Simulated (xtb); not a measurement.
# C2H6Cl4Ga2: geometry relaxation (part 1 of 3)

- system: C2H6Cl4Ga2, SMILES [CH3][Ga-]1([Cl])[Cl+][Ga-]([CH3])([Cl])[Cl+]1
- method: GFN2-xTB, ALPB solvent dmso (xtb 6.7.1)

The geometry was optimised with GFN2-xTB.

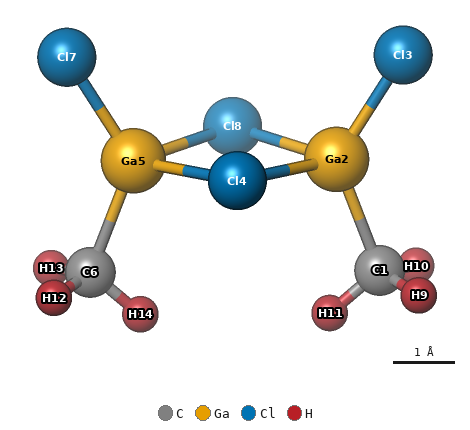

Fig. 1: The input geometry (ball-and-stick view, seen at a tilt; atoms are numbered from 1 in the order of the input). Sticks mark near contacts. Bond lengths as drawn: Cl–Ga 2.08 to 2.32 Å, C–Ga 2.03 Å and C–H 1.09 Å.

### The input (geom.xyz)
```
14

C     -1.038556    -2.125882     0.946383
Ga     0.810195    -1.320732     1.146288
Cl     2.420115    -2.066845     2.235893
Cl     0.528696     0.933969     1.616498
Ga     1.029838     1.526080    -0.570343
C     -0.725716     1.928985    -1.498679
Cl     2.783851     2.647624    -0.606920
Cl     1.522644    -0.705036    -0.974401
H     -1.519364    -2.225439     1.922300
H     -0.975220    -3.122706     0.503854
H     -1.667825    -1.501153     0.309798
H     -1.124863     2.888312    -1.161225
H     -0.580672     1.991118    -2.579699
H     -1.463124     1.151704    -1.289948
```

### File xcontrol
```
$chrg 0
$spin 0
$gbsa
   gbsagrid=extreme
$end
```

Hardware: 1 thread of Intel Xeon @ 2.70GHz, 189 GiB of memory available, shared host.

Launched with:
```bash
xtb geom.xyz -I xcontrol --alpb dmso -o --gfn 2 > xtb.out 2> xtb.err
```

### Log
```
* xtb version 6.7.1
   ID    Z sym.   atoms
    1    6 C      1, 6
    2   31 Ga     2, 5
    3   17 Cl     3, 4, 7, 8
    4    1 H      9-14

           -------------------------------------------------
          |                Calculation Setup                |
           -------------------------------------------------

          program call               : xtb geom.xyz -I xcontrol --alpb dmso -o --gfn 2
          coordinate file            : geom.xyz
          omp threads                :                     1

           -------------------------------------------------
          |                 G F N 2 - x T B                 |
           -------------------------------------------------

      * Hamiltonian:
        H0-scaling (s, p, d)           1.850000    2.230000    2.230000
        zeta-weighting                 0.500000
      * Dispersion:
        s8                             2.700000
        a1                             0.520000
        a2                             5.000000
        s9                             5.000000
      * Repulsion:
        kExp                           1.500000    1.000000
        rExp                           1.000000
      * Coulomb:
        alpha                          2.000000
        third order                    shell-resolved
        anisotropic                    true
        a3                             3.000000
        a5                             4.000000
        cn-shift                       1.200000
        cn-exp                         4.000000
        max-rad                        5.000000

      * Solvation model:               ALPB
        Solvent                        dmso
        Parameter file                 internal GFN2-xTB/ALPB
        Dielectric constant                4.6680E+01
        Reference state                gsolv [1 M gas/solution]
        Free energy shift                  7.1947E-03 Eh       4.5147E+00 kcal/mol
        Temperature                        2.9815E+02 K
        Density                            1.1000E+00 kg/L
        Solvent mass                       7.8130E+01 g/mol
        Interaction kernel             P16
        Born radius scaling (c1)           1.7927E+00
        Born radii integrator          GBOBC
        Born offset                        0.0000E+00 a0       0.0000E+00 AA
        H-bond correction              true
        Ion screening                  false
        Surface tension                    1.0000E-05 Eh       1.5569E+01 dyn/cm
        Grid points                              5810 per atom

          ...................................................
          :                      SETUP                      :
          :.................................................:
          :  # basis functions                  74          :
          :  # atomic orbitals                  68          :
          :  # shells                           28          :
          :  # electrons                        48          :
          :  max. iterations                   250          :
          :  Hamiltonian                  GFN2-xTB          :
          :  restarted?                      false          :
          :  GBSA solvation                   true          :
          :  PC potential                    false          :
          :  electronic temp.          300.0000000     K    :
          :  accuracy                    1.0000000          :
          :  -> integral cutoff          0.2500000E+02      :
          :  -> integral neglect         0.1000000E-07      :
          :  -> SCF convergence          0.1000000E-05 Eh   :
          :  -> wf. convergence          0.1000000E-03 e    :
          :  Broyden damping             0.4000000          :
          :  net charge                          0          :
          :  unpaired electrons                  0          :
          ...................................................

 iter      E             dE          RMSdq      gap      omega  full diag
   1    -28.3154471 -0.283154E+02  0.145E+01    6.12       0.0  T
   2    -28.3764236 -0.609765E-01  0.886E+00    6.00       1.0  T
   3    -28.3705224  0.590117E-02  0.369E+00    5.69       1.0  T
   4    -28.3794218 -0.889939E-02  0.148E+00    5.89       1.0  T
   5    -28.3818240 -0.240214E-02  0.406E-01    5.88       1.0  T
   6    -28.3817028  0.121203E-03  0.162E-01    5.85       1.0  T
   7    -28.3817962 -0.934676E-04  0.151E-01    5.90       1.0  T
   8    -28.3818599 -0.637205E-04  0.472E-02    5.88       1.0  T
   9    -28.3818663 -0.638293E-05  0.169E-02    5.89       1.6  T
  10    -28.3818679 -0.160576E-05  0.694E-03    5.89       3.9  T
  11    -28.3818680 -0.112802E-06  0.329E-03    5.89       8.1  T
  12    -28.3818681 -0.446025E-07  0.137E-03    5.89      19.6  T
  13    -28.3818681 -0.245774E-08  0.133E-03    5.89      20.1  T
  14    -28.3818681 -0.305398E-08  0.226E-04    5.89     118.2  T
  15    -28.3818681 -0.108678E-09  0.173E-04    5.89     154.6  T

   *** convergence criteria satisfied after 15 iterations ***

         #    Occupation            Energy/Eh            Energy/eV
      -------------------------------------------------------------
         1        2.0000           -1.0938879             -29.7662
       ...           ...                  ...                  ...
        18        2.0000           -0.4543799             -12.3643
        19        2.0000           -0.4517926             -12.2939
        20        2.0000           -0.4511516             -12.2765
        21        2.0000           -0.4465100             -12.1502
        22        2.0000           -0.4443713             -12.0920
        23        2.0000           -0.4271560             -11.6235
        24        2.0000           -0.4269731             -11.6185 (HOMO)
        25                         -0.2106715              -5.7327 (LUMO)
        26                         -0.2092086              -5.6929
        27                         -0.1023413              -2.7848
        28                         -0.0747089              -2.0329
        29                         -0.0487871              -1.3276
       ...                                ...                  ...
        68                          1.8872071              51.3535
      -------------------------------------------------------------
                  HL-Gap            0.2163016 Eh            5.8859 eV
             Fermi-level           -0.3188223 Eh           -8.6756 eV

 SCC (total)                   0 d,  0 h,  0 min,  0.046 sec
 SCC setup                      ...        0 min,  0.004 sec (  8.563%)
 Dispersion                     ...        0 min,  0.000 sec (  0.200%)
 classical contributions        ...        0 min,  0.000 sec (  0.058%)
 integral evaluation            ...        0 min,  0.006 sec ( 13.933%)
 iterations                     ...        0 min,  0.022 sec ( 48.332%)
 molecular gradient             ...        0 min,  0.013 sec ( 28.227%)
 printout                       ...        0 min,  0.000 sec (  0.544%)

         :::::::::::::::::::::::::::::::::::::::::::::::::::::
         ::                     SUMMARY                     ::
         :::::::::::::::::::::::::::::::::::::::::::::::::::::
         :: total energy             -28.261396381308 Eh    ::
         :: total w/o Gsasa/hb       -28.245763385826 Eh    ::
         :: gradient norm              0.007916295165 Eh/a0 ::
         :: HOMO-LUMO gap              5.885865047711 eV    ::
         ::.................................................::
         :: SCC energy               -28.381793934190 Eh    ::
         :: -> isotropic ES            0.036632089641 Eh    ::
         :: -> anisotropic ES         -0.007833375178 Eh    ::
         :: -> anisotropic XC          0.005023373641 Eh    ::
         :: -> dispersion             -0.015591336572 Eh    ::
         :: -> Gsolv                  -0.020222252060 Eh    ::
         ::    -> Gelec               -0.004589256578 Eh    ::
         ::    -> Gsasa               -0.020434300864 Eh    ::
         ::    -> Ghb                 -0.002393388667 Eh    ::
         ::    -> Gshift               0.007194694049 Eh    ::
         :: repulsion energy           0.120397552882 Eh    ::
         :: add. restraining           0.000000000000 Eh    ::
         :: total charge              -0.000000000000 e     ::
         :::::::::::::::::::::::::::::::::::::::::::::::::::::

      -----------------------------------------------------------
     |                   =====================                   |
     |                        A N C O P T                        |
     |                   =====================                   |
     |               Approximate Normal Coordinate               |
     |                Rational Function Optimizer                |
      -----------------------------------------------------------
      -----------------------------------------------------------
     |                   =====================                   |
     |                        A N C O P T                        |
     |                   =====================                   |
     |               Approximate Normal Coordinate               |
     |                Rational Function Optimizer                |
      -----------------------------------------------------------

          ...................................................
          :                      SETUP                      :
          :.................................................:
          :   optimization level            normal          :
          :   max. optcycles                   200          :
          :   ANC micro-cycles                  20          :
          :   degrees of freedom                36          :
          :.................................................:
          :   RF solver                   davidson          :
          :   write xtbopt.log                true          :
          :   linear?                        false          :
          :   energy convergence         0.5000000E-05 Eh   :
          :   grad. convergence          0.1000000E-02 Eh/α :
          :   maxmium RF displ.          1.0000000          :
          :   Hlow (freq-cutoff)         0.1000000E-01      :
          :   Hmax (freq-cutoff)         5.0000000          :
          :   S6 in model hess.         20.0000000          :
          ...................................................

generating ANC from exact Hessian ...
Using Lindh-Hessian (1995)
 Shifting diagonal of input Hessian by    1.1861491071004955E-002
 Lowest  eigenvalues of input Hessian
    0.010000    0.000000    0.011612    0.000000    0.011748    0.000000
    0.000000    0.000000    0.000000    0.012725    0.012835    0.013207
    0.013428    0.013946    0.013966    0.014002    0.014934    0.015080
 Highest eigenvalues
    0.749487    0.749550    1.054351    1.054357    1.065831    1.065850

........................................................................
.............................. CYCLE    1 ..............................
........................................................................

 iter      E             dE          RMSdq      gap      omega  full diag
   1    -28.3818681 -0.283819E+02  0.126E-04    5.89       0.0  T
   2    -28.3818681 -0.160156E-10  0.732E-05    5.89     364.9  T
   3    -28.3818681 -0.856915E-11  0.747E-05    5.89     357.9  T
     SCC iter.                  ...        0 min,  0.006 sec
     gradient                   ...        0 min,  0.013 sec
 * total energy  :   -28.2613964 Eh     change       -0.1396856E-09 Eh
   gradient norm :     0.0079167 Eh/α   predicted     0.0000000E+00 (-100.00%)
   displ. norm   :     0.1494392 α      lambda       -0.5442957E-03
   maximum displ.:     0.1136813 α      in ANC's #12, #1, #21, ...

........................................................................
.............................. CYCLE    2 ..............................
........................................................................
```

Time and hardware: the xtb run behind this (14 atoms in its input) took 0.35 s of wall time on one thread of Intel Xeon at 2.7 GHz. The machine was shared with other jobs.
